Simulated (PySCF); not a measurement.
**C4H13NSi (SiMe3(NHMe)): density, localisation and related maps**

```xyz
19

Si   -0.0022    0.4116   -0.0052
C     0.0612    0.3962    1.8738
H    -0.9521    0.3560    2.3018
H     0.5616    1.3025    2.2507
H     0.6263   -0.4689    2.2564
C     1.7673    0.4506   -0.6577
H     2.3183    1.3352   -0.2988
H     1.7794    0.4677   -1.7595
H     2.3265   -0.4426   -0.3341
C    -0.9351    1.9147   -0.6346
H    -0.9602    1.9398   -1.7362
H    -0.4509    2.8442   -0.2957
H    -1.9736    1.9186   -0.2691
N    -0.8939   -0.9835   -0.5503
C    -0.5524   -2.3486   -0.2405
H    -1.4018   -0.8839   -1.4224
H     0.2061   -2.7987   -0.9132
H    -0.1473   -2.4129    0.7823
H    -1.4400   -3.0045   -0.2633
```

Geometry: PBE0-D3(BJ)/def2-SVP.

All numbers below come from PySCF, PBE0/pcSseg-1, SCF density, gas phase, non-relativistic.

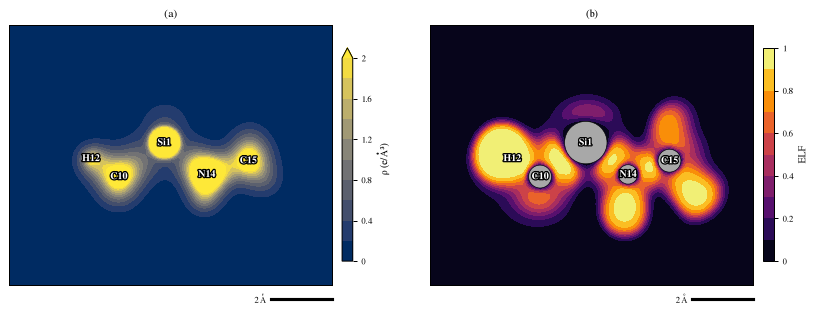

Figure 1. (a) electron density; (b) electron localisation function on the plane of atoms Si1, C10 and H12. Grey discs cover the atomic cores in the ELF map.

**What does the map show?**

Atoms in the plane: Si, C, H and N.
C–N (1.44 Å): the density is about 1.9 e/Å³ at the midpoint; the ELF peaks at about 0.95 between the atoms (a covalent bond).
Si–N (1.74 Å): ρ at the midpoint is about 1.1 e/Å³; the ELF peaks at about 0.90 between the atoms; a polar covalent bond.
C–Si (1.88 Å): the density is about 0.95 e/Å³ at the midpoint; the ELF peaks at about 0.95 between the atoms: a covalent bond.
C–H (1.10 Å): ρ is about 1.9 e/Å³ halfway; the ELF climbs to about 1 towards the hydrogen, as it does in any bond to H; an ordinary covalent bond to hydrogen.

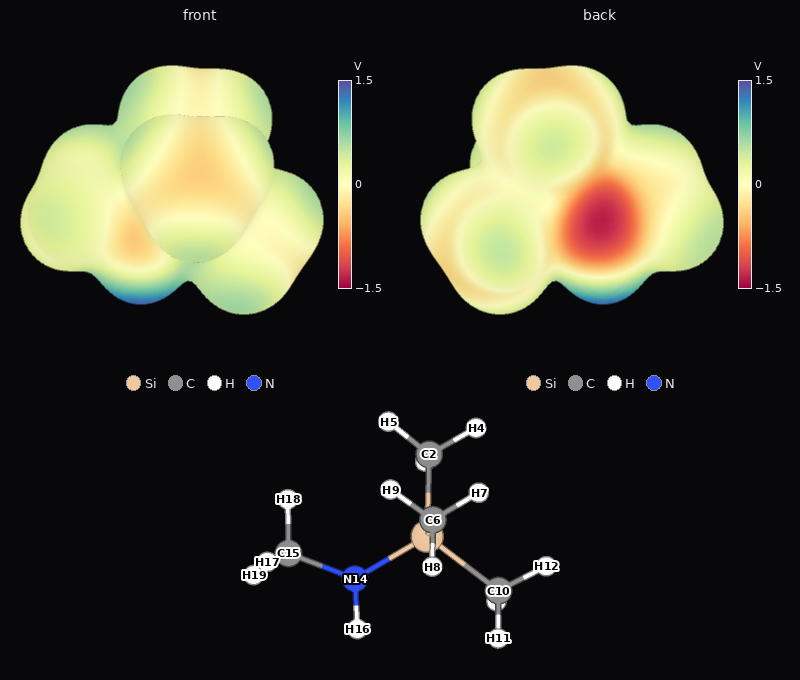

Figure 2. The electrostatic potential painted on the density surface at 0.002 e/bohr³, seen from the front and from behind; the colour scale runs from red (negative) to blue (positive). The bare structure is drawn below in the same view.

**Which sites attract a positive test charge, and which a negative one?**

A positive charge is drawn to the negative regions and a negative charge to the positive ones. The most negative region (about −1.3 V) lies over N14, the most positive (about +1.3 V) over H16. N14 is a likely acceptor of a hydrogen bond.

**How polar is the molecule by this calculation?**

Its dipole moment is 0.58 D.

Time and hardware: the PBE0/pcSseg-1 NMR shielding run behind this (19 atoms in its input) took 70 s of wall time on one thread of Intel Xeon at 2.5 GHz, with a peak memory of 1.1 GiB. The host was shared, so the time is rough.
